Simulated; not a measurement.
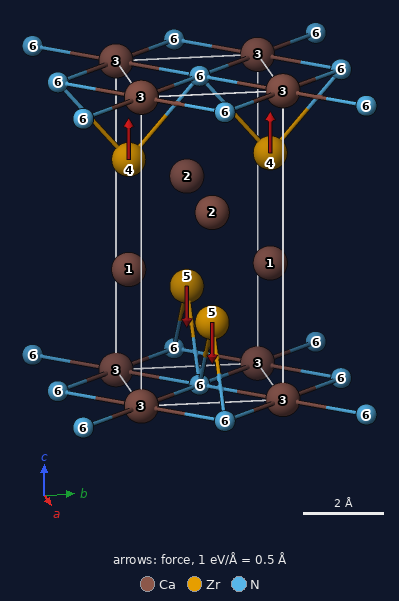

Starting geometry of a crystal of Ca3Zr2N (a generated structure, set up in P-4m2) (coarse preliminary run) with the computed forces as red arrows. Style: ball-and-stick. Shown: the cell of the calculation, slightly off an axis.

Theory: DFT PBE, scalar-relativistic, plane waves, PAW.

The input:
```yaml
crystal:
  lattice:
    - [3.6056288, 0.0, 0.0]
    - [0.0, 3.6056288, 0.0]
    - [0.0, 0.0, 8.00957897]
  atoms:
    - { symbol: Ca, position: [0.5, 0.0, 0.38354135] }
    - { symbol: Ca, position: [0.0, 0.5, 0.61645865] }
    - { symbol: Ca, position: [0.0, 0.0, 0.0] }
    - { symbol: Zr, position: [0.5, 0.0, 0.7398749] }
    - { symbol: Zr, position: [0.0, 0.5, 0.2601251] }
    - { symbol: "N", position: [0.5, 0.5, 0.0] }
basis:
  ecutwfc: 420
kpoints:
  mp_grid: { grid: [6, 6, 2] }
hamiltonian:
  xc: pbe
scf:
  occupations: { method: gaussian, width: 0.1 }
  lower_state_search: "off"
output:
  forces: true
  stress: true
  eigenvalues: true
relax:
  adjacent_minimum: "off"
  f_tol: 0.04
  max_steps: 70
  cell: { stress_tol: 0.4 }
```

Command:
```bash
dft run input.yaml --threads 1 --pin off --max-ram 2560MiB --backend cpu --events-out ev --progress --plain --runs-dir out
```

Question: Is this structure relaxed? If not, where do the atoms go?

Answer: It isn't relaxed: the largest force vector, on Zr atoms, is 2.20 eV/Å. The atoms end up moving mostly along the starting forces (cosine between the two patterns 0.99). The largest moves relative to the cell, 1.03 Å, are those of Zr4 and Zr5. Zr5 goes along −c. By element the largest moves are Zr 1.03 Å, Ca 0.11 Å. N stays in place. The drawn cell changes as follows: a = b 3.606 → 3.383 Å (−6.2 %), c 8.010 → 13.076 Å (+63.3 %); the volume changes by +43.7 %. Among the contacts that change: Ca1–Zr4 2.854 → 5.792 Å, Ca1–Ca2 3.159 → 4.042 Å, Ca1–Zr5 2.734 → 3.484 Å, Ca1–Ca1 3.606 → 3.383 Å. Among the angles between lasting bonds that change: N6–Zr4–N6 81.7° → 70.9°. The space group stays P-4m2 (No. 115). The energy falls by 1009 meV per atom in 17 accepted moves (20 points after the start). Largest force component: 2.2 eV/Å at the start, 0.0077 eV/Å at the end. Pressure: 22.25 GPa at the start and −0.02 GPa at the end. The SCF was repeated 3 times at an unchanged geometry on a basis and grid sized afresh for the cell, which shifted the energy by 83.1 meV per atom at most. The run took 72 s on 1 thread of AMD EPYC 9R45 96-Core Processor (Zen 5) (shared host), peak memory 0.45 GiB.

Limits of the set-up: the k-point mesh may be coarse for a cell with partly filled bands.
